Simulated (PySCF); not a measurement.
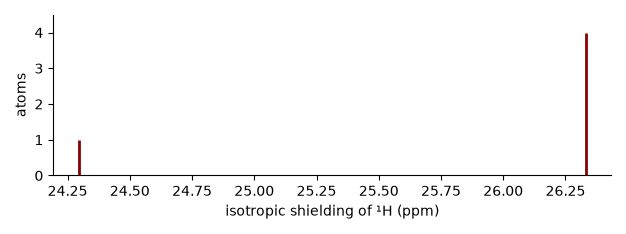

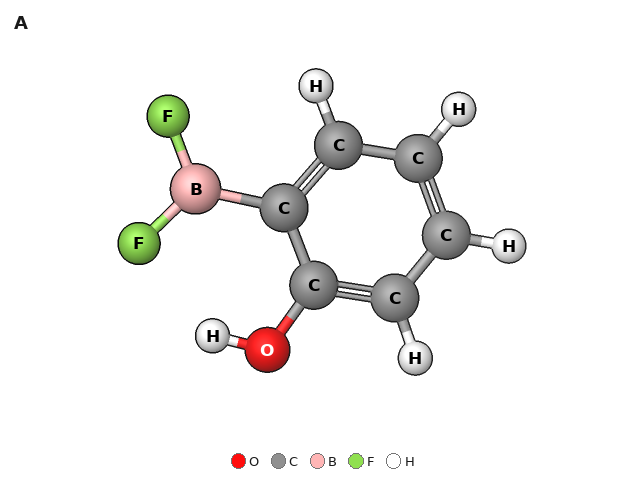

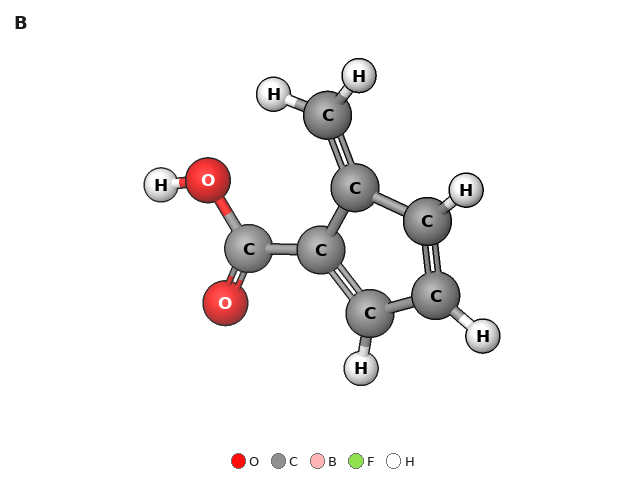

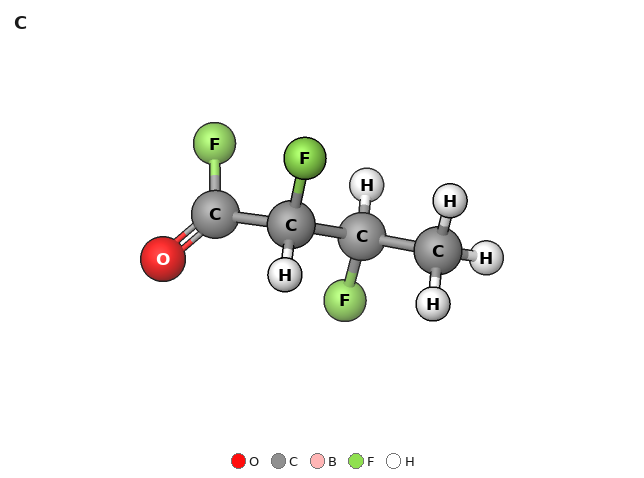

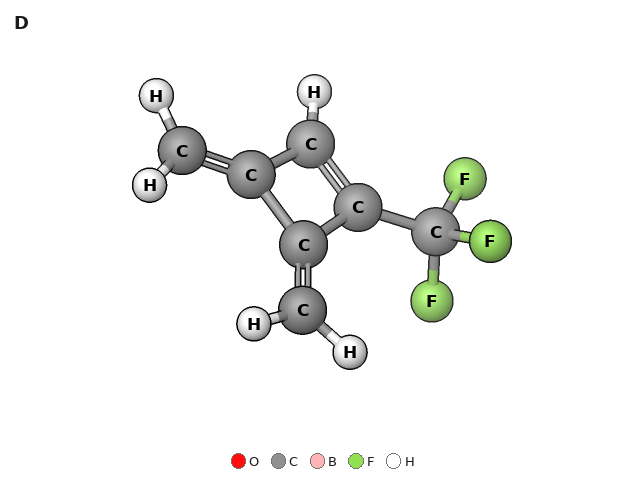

The sticks are computed shieldings of one of the molecules, for one fixed geometry (GFN2-xTB) with near-equal lines merged to their mean. Low shielding means a high chemical shift. Method: GIAO PBE0/pcSseg-1 NMR shielding, non-relativistic, gas phase (PySCF 2.14.0).

Match the spectrum to a structure.

D, `C=C1C=C(C(F)(F)F)C1=C`. Its 5 H atoms give lines at 24.29, 26.33 (4 atoms) ppm.

The geometry is semi-empirical. Around B such bond lengths and angles can be off by a tenth of an ångström or more and by several degrees, and values that hang on the shape move with them.

Time and hardware: 4 timed runs behind this (PBE0/pcSseg-1 NMR shielding; inputs of 13 to 15 atoms) needed 31 to 51 s of wall time each, on one thread of Arm Neoverse N1 or Intel Xeon at 2.7 GHz. The hosts were shared with other jobs.
